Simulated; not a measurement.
# States layer by layer in Li/Nb(110)

The density of states of Li/Nb(110), projected onto the atoms of each layer (PBE, 6 × 6 k-points in the plane). Symbols along the top name the layers, the dashed line is the Fermi level. The brightest or darkest 1 % of values share one colour.

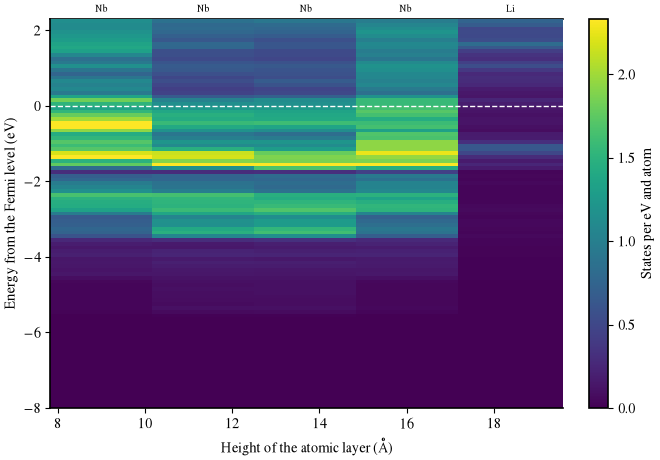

The filled Li states in this window gather around −1.2 eV: 73 % of them lie within 0.75 eV of it. Within 1 eV of the Fermi level the Nb layer at 9.0 Å has the most states, 1.49 per eV and atom, and the Li layer at 18.4 Å (one atom a cell, where full layers have four) the fewest, 0.19. There is one Li atom to 30.8 Å² of surface. Li sits on the upper face alone, in hollows; whether it would rather sit elsewhere isn't told here. The lower face is bare. Only some of the empty bands were computed, so the map stops below the last of them and may lack states near its top.

The run (relaxation of atoms and DOS, PBE, LiNb16, 17 atoms, k-mesh 6×6×1, cutoff 420 eV) took 2 min on 8 threads of Intel Xeon at 2.60GHz (Ice Lake), shared host.
